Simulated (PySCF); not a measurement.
# PH3: NMR shifts at several levels of theory

How much do the NMR shifts of PH3 (`P`) depend on the level of theory, and what does each level cost?

Computed with PySCF 2.14.0, with density-fitted response routines of our own, on a single molecule in the gas phase. Atoms count from 0, in the outputs and in this text.

### Step 1. Starting geometry

4 atoms, charge 0, multiplicity 1; geometry from: GFN2-xTB.

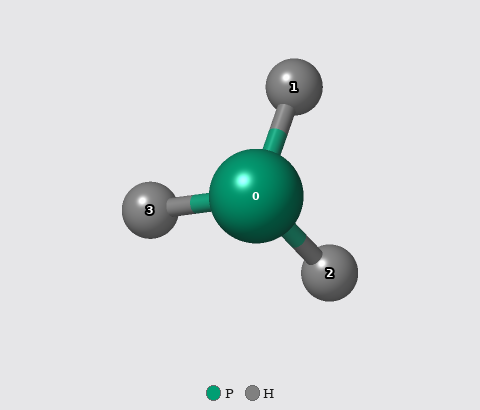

The starting geometry (phosphorus teal, hydrogen grey), atoms numbered.

### Step 2. Shielding tensors: PW91/6-31G*

The job: settings as JSON, then the geometry in Å.

```
{"job": {"kind": "nmr", "xc": "PW91", "basis": "6-31G*", "pop": false}, "charge": 0, "multiplicity": 1}
P     -0.001477     0.003466     0.570380
H     -0.558658     1.008622    -0.205648
H      1.158342    -0.016325    -0.189555
H     -0.587973    -0.990990    -0.198030
```

Level: GIAO PW91/6-31G* NMR shielding, non-relativistic, gas phase.

Launch:

```bash
$ OMP_NUM_THREADS=1 python probes_run.py task.json out
```

This one command runs all jobs of the session in turn.

The log of the run:

```text
coarse grid: 3488 points
cycle   1  E = -343.1115748988  dE = -1.084e-01  |g| = 1.190e-01  |ddm| = 1.574e+00
cycle   2  E = -343.1121330123  dE = -5.581e-04  |g| = 1.225e-01  |ddm| = 4.214e-01
cycle   3  E = -343.1178063133  dE = -5.673e-03  |g| = 8.664e-03  |ddm| = 2.007e-01
cycle   4  E = -343.1178351881  dE = -2.887e-05  |g| = 3.194e-03  |ddm| = 1.631e-02
cycle   5  E = -343.1178394801  dE = -4.292e-06  |g| = 1.284e-04  |ddm| = 4.253e-03
final grid: 28048 points
cycle   6  E = -343.0932382174  dE = -1.244e-06  |g| = 1.596e-03  |ddm| = 1.010e-02
cycle   7  E = -343.0932379706  dE =  2.468e-07  |g| = 1.795e-03  |ddm| = 5.150e-03
cycle   8  E = -343.0932392075  dE = -1.237e-06  |g| = 3.083e-05  |ddm| = 2.727e-03
cycle   9  E = -343.0932392079  dE = -3.188e-10  |g| = 7.014e-06  |ddm| = 4.968e-05
converged SCF energy = -343.0932392079

GIAO shielding tensors (ppm)
atom      isotropic    diamagn.    paramagn.     s11        s22        s33       span
  0 P      613.933     966.910    -352.977    572.421    634.668    634.709     62.288
  1 H       30.796      30.236       0.560     26.396     27.539     38.453     12.057
  2 H       30.796      30.234       0.561     26.395     27.539     38.453     12.057
  3 H       30.794      30.233       0.561     26.394     27.538     38.450     12.056
```

Wall time 0.4 s (1 thread, shared host).

The references, computed at this level on geometries of the same kind, shield at (ppm): 1H TMS 32.32, 31P PH3 613.9. Their shielding less the atom's gives the shift. The references are single molecules in the gas phase, so shifts against H2O, NH3, PH3, H3PO4 or CFCl3 are not on the usual liquid scales and can be off by tens of ppm. This molecule is itself the reference for 31P, where its shift is zero by definition. Atoms listed in one row are averaged.

| atoms | environment | σ (ppm) | δ (ppm) |
| --- | --- | --- | --- |
| H1, H2, H3 | hydrogen on a phosphorus | 30.80 | 1.52 |
| P0 | phosphorus bonded to 3 H | 613.9 | 0.0 |

### Step 3. NMR shieldings: HF/6-311+G(2d,p)

The job: settings as JSON, then the geometry in Å.

```
{"job": {"kind": "nmr", "xc": "HF", "basis": "6-311+G(2d,p)", "pop": false}, "charge": 0, "multiplicity": 1}
P     -0.001477     0.003466     0.570380
H     -0.558658     1.008622    -0.205648
H      1.158342    -0.016325    -0.189555
H     -0.587973    -0.990990    -0.198030
```

With the program's defaults for keys left out, this is: GIAO HF/6-311+G(2d,p) NMR shielding, non-relativistic, gas phase.

The log of the run:

```text
final grid: 28048 points
cycle   1  E = -342.4649416579  dE = -2.218e-01  |g| = 1.707e-01  |ddm| = 1.274e+00
cycle   2  E = -342.4785116869  dE = -1.357e-02  |g| = 5.187e-02  |ddm| = 1.478e-01
cycle   3  E = -342.4800242557  dE = -1.513e-03  |g| = 1.742e-02  |ddm| = 6.203e-02
cycle   4  E = -342.4802636323  dE = -2.394e-04  |g| = 3.088e-03  |ddm| = 3.010e-02
cycle   5  E = -342.4802714989  dE = -7.867e-06  |g| = 5.840e-04  |ddm| = 6.868e-03
cycle   6  E = -342.4802716931  dE = -1.942e-07  |g| = 1.322e-04  |ddm| = 1.132e-03
cycle   7  E = -342.4802717048  dE = -1.172e-08  |g| = 1.791e-05  |ddm| = 3.084e-04
cycle   8  E = -342.4802717051  dE = -2.543e-10  |g| = 3.811e-06  |ddm| = 4.012e-05
converged SCF energy = -342.4802717051

GIAO shielding tensors (ppm)
atom      isotropic    diamagn.    paramagn.     s11        s22        s33       span
  0 P      607.340     964.310    -356.970    574.841    623.569    623.610     48.769
  1 H       30.631      30.462       0.169     26.341     27.431     38.119     11.778
  2 H       30.630      30.461       0.169     26.341     27.431     38.119     11.778
  3 H       30.628      30.459       0.169     26.339     27.429     38.116     11.778
```

Run time: 0.2 s. Hardware: 1 thread, shared host.

In short: δ P0 0.0, H1 1.78 ppm (means over like atoms).

### Step 4. NMR shieldings: LDA/6-311+G(2d,p)

The job: settings as JSON, then the geometry in Å.

```
{"job": {"kind": "nmr", "xc": "LDA", "basis": "6-311+G(2d,p)", "pop": false}, "charge": 0, "multiplicity": 1}
P     -0.001477     0.003466     0.570380
H     -0.558658     1.008622    -0.205648
H      1.158342    -0.016325    -0.189555
H     -0.587973    -0.990990    -0.198030
```

Level: GIAO LDA/6-311+G(2d,p) NMR shielding, non-relativistic, gas phase.

The log of the run:

```text
coarse grid: 3488 points
cycle   1  E = -341.8475755154  dE = -1.375e-01  |g| = 2.191e-01  |ddm| = 1.276e+00
cycle   2  E = -341.8484596628  dE = -8.841e-04  |g| = 1.424e-01  |ddm| = 3.694e-01
cycle   3  E = -341.8545263512  dE = -6.067e-03  |g| = 7.470e-02  |ddm| = 2.370e-01
cycle   4  E = -341.8556252571  dE = -1.099e-03  |g| = 5.348e-03  |ddm| = 6.152e-02
cycle   5  E = -341.8556323735  dE = -7.116e-06  |g| = 2.424e-03  |ddm| = 6.509e-03
final grid: 28048 points
cycle   6  E = -341.8542288539  dE = -1.768e-06  |g| = 2.544e-03  |ddm| = 6.472e-03
cycle   7  E = -341.8542280423  dE =  8.116e-07  |g| = 3.003e-03  |ddm| = 5.224e-03
cycle   8  E = -341.8542311791  dE = -3.137e-06  |g| = 3.511e-04  |ddm| = 2.907e-03
cycle   9  E = -341.8542311960  dE = -1.692e-08  |g| = 4.164e-05  |ddm| = 2.877e-04
cycle  10  E = -341.8542311966  dE = -5.357e-10  |g| = 3.015e-06  |ddm| = 5.141e-05
converged SCF energy = -341.8542311966

GIAO shielding tensors (ppm)
atom      isotropic    diamagn.    paramagn.     s11        s22        s33       span
  0 P      606.192     965.770    -359.578    547.134    635.700    635.742     88.609
  1 H       30.111      29.314       0.797     25.688     26.761     37.884     12.196
  2 H       30.111      29.314       0.797     25.688     26.761     37.884     12.196
  3 H       30.109      29.311       0.797     25.686     26.759     37.881     12.195
```

It took 0.5 s on 1 thread, shared host.

In short: δ P0 0.0, H1 1.41 ppm (means over like atoms).

### Step 5. Shielding tensors: PBE/6-311+G(2d,p)

The job: settings as JSON, then the geometry in Å.

```
{"job": {"kind": "nmr", "xc": "PBE", "basis": "6-311+G(2d,p)", "pop": false}, "charge": 0, "multiplicity": 1}
P     -0.001477     0.003466     0.570380
H     -0.558658     1.008622    -0.205648
H      1.158342    -0.016325    -0.189555
H     -0.587973    -0.990990    -0.198030
```

Level: GIAO PBE/6-311+G(2d,p) NMR shielding, non-relativistic, gas phase.

The log of the run:

```text
coarse grid: 3488 points
cycle   1  E = -342.9734603621  dE = -1.258e-01  |g| = 1.752e-01  |ddm| = 1.289e+00
cycle   2  E = -342.9753105889  dE = -1.850e-03  |g| = 1.068e-01  |ddm| = 3.051e-01
cycle   3  E = -342.9789119244  dE = -3.601e-03  |g| = 5.222e-02  |ddm| = 1.776e-01
cycle   4  E = -342.9794422453  dE = -5.303e-04  |g| = 4.745e-03  |ddm| = 4.488e-02
cycle   5  E = -342.9794484347  dE = -6.189e-06  |g| = 1.857e-03  |ddm| = 5.682e-03
final grid: 28048 points
cycle   6  E = -342.9806415897  dE = -8.569e-06  |g| = 2.871e-03  |ddm| = 1.012e-02
cycle   7  E = -342.9806419828  dE = -3.931e-07  |g| = 2.295e-03  |ddm| = 4.151e-03
cycle   8  E = -342.9806430850  dE = -1.102e-06  |g| = 1.222e-04  |ddm| = 2.033e-03
cycle   9  E = -342.9806430890  dE = -3.937e-09  |g| = 6.206e-05  |ddm| = 1.975e-04
cycle  10  E = -342.9806430903  dE = -1.295e-09  |g| = 7.404e-06  |ddm| = 5.960e-05
cycle  11  E = -342.9806430903  dE = -1.660e-11  |g| = 2.850e-07  |ddm| = 7.071e-06
converged SCF energy = -342.9806430903

GIAO shielding tensors (ppm)
atom      isotropic    diamagn.    paramagn.     s11        s22        s33       span
  0 P      601.425     966.906    -365.481    548.644    627.795    627.837     79.192
  1 H       30.474      29.802       0.672     26.159     27.288     37.975     11.816
  2 H       30.474      29.801       0.673     26.159     27.288     37.975     11.816
  3 H       30.472      29.799       0.673     26.157     27.286     37.972     11.815
```

Wall time 0.8 s (1 thread, shared host).

Key values: δ P0 0.0, H1 1.44 ppm (means over like atoms).

### Step 6. NMR shieldings: BLYP/6-311+G(2d,p)

The job: settings as JSON, then the geometry in Å.

```
{"job": {"kind": "nmr", "xc": "BLYP", "basis": "6-311+G(2d,p)", "pop": false}, "charge": 0, "multiplicity": 1}
P     -0.001477     0.003466     0.570380
H     -0.558658     1.008622    -0.205648
H      1.158342    -0.016325    -0.189555
H     -0.587973    -0.990990    -0.198030
```

Level: GIAO BLYP/6-311+G(2d,p) NMR shielding, non-relativistic, gas phase.

The log of the run:

```text
coarse grid: 3488 points
cycle   1  E = -343.1365394126  dE = -1.278e-01  |g| = 1.705e-01  |ddm| = 1.301e+00
cycle   2  E = -343.1381875032  dE = -1.648e-03  |g| = 1.127e-01  |ddm| = 3.183e-01
cycle   3  E = -343.1423002638  dE = -4.113e-03  |g| = 5.081e-02  |ddm| = 1.832e-01
cycle   4  E = -343.1427728774  dE = -4.726e-04  |g| = 5.279e-03  |ddm| = 4.329e-02
cycle   5  E = -343.1427803917  dE = -7.514e-06  |g| = 2.034e-03  |ddm| = 6.262e-03
final grid: 28048 points
cycle   6  E = -343.1412979699  dE = -2.699e-06  |g| = 2.464e-03  |ddm| = 6.920e-03
cycle   7  E = -343.1412968854  dE =  1.085e-06  |g| = 3.181e-03  |ddm| = 5.679e-03
cycle   8  E = -343.1413002112  dE = -3.326e-06  |g| = 2.359e-04  |ddm| = 3.076e-03
cycle   9  E = -343.1413002189  dE = -7.790e-09  |g| = 3.315e-05  |ddm| = 1.628e-04
cycle  10  E = -343.1413002193  dE = -3.302e-10  |g| = 6.629e-06  |ddm| = 4.225e-05
converged SCF energy = -343.1413002193

GIAO shielding tensors (ppm)
atom      isotropic    diamagn.    paramagn.     s11        s22        s33       span
  0 P      580.884     966.462    -385.578    531.384    605.612    605.656     74.272
  1 H       30.708      30.183       0.525     26.543     27.689     37.892     11.349
  2 H       30.708      30.182       0.526     26.543     27.689     37.892     11.349
  3 H       30.706      30.180       0.526     26.541     27.687     37.889     11.348
```

Run time: 0.7 s. Hardware: 1 thread, shared host.

In short: δ P0 0.0, H1 1.43 ppm (means over like atoms).

### Step 7. Nuclear shieldings: BP86/6-311+G(2d,p)

The job: settings as JSON, then the geometry in Å.

```
{"job": {"kind": "nmr", "xc": "BP86", "basis": "6-311+G(2d,p)", "pop": false}, "charge": 0, "multiplicity": 1}
P     -0.001477     0.003466     0.570380
H     -0.558658     1.008622    -0.205648
H      1.158342    -0.016325    -0.189555
H     -0.587973    -0.990990    -0.198030
```

Method: GIAO BP86/6-311+G(2d,p) NMR shielding, non-relativistic, gas phase.

The log of the run:

```text
coarse grid: 3488 points
cycle   1  E = -343.1809715493  dE = -1.252e-01  |g| = 1.700e-01  |ddm| = 1.298e+00
cycle   2  E = -343.1829267604  dE = -1.955e-03  |g| = 1.064e-01  |ddm| = 3.061e-01
cycle   3  E = -343.1864245797  dE = -3.498e-03  |g| = 4.930e-02  |ddm| = 1.742e-01
cycle   4  E = -343.1868759238  dE = -4.513e-04  |g| = 4.774e-03  |ddm| = 4.207e-02
cycle   5  E = -343.1868823750  dE = -6.451e-06  |g| = 1.745e-03  |ddm| = 5.728e-03
final grid: 28048 points
cycle   6  E = -343.1881236513  dE = -4.964e-06  |g| = 1.662e-03  |ddm| = 1.154e-02
cycle   7  E = -343.1881238226  dE = -1.713e-07  |g| = 1.374e-03  |ddm| = 2.624e-03
cycle   8  E = -343.1881244366  dE = -6.140e-07  |g| = 1.723e-04  |ddm| = 1.266e-03
cycle   9  E = -343.1881244493  dE = -1.269e-08  |g| = 2.811e-05  |ddm| = 1.725e-04
cycle  10  E = -343.1881244495  dE = -2.170e-10  |g| = 4.424e-06  |ddm| = 3.533e-05
converged SCF energy = -343.1881244495

GIAO shielding tensors (ppm)
atom      isotropic    diamagn.    paramagn.     s11        s22        s33       span
  0 P      595.139     966.938    -371.799    543.515    620.930    620.973     77.458
  1 H       30.530      29.896       0.634     26.256     27.410     37.924     11.668
  2 H       30.530      29.895       0.635     26.256     27.410     37.924     11.668
  3 H       30.528      29.893       0.635     26.254     27.408     37.921     11.667
```

Wall time 0.8 s (1 thread, shared host).

Key values: δ P0 0.0, H1 1.45 ppm (means over like atoms).

(Continued in part 2 of 2.)
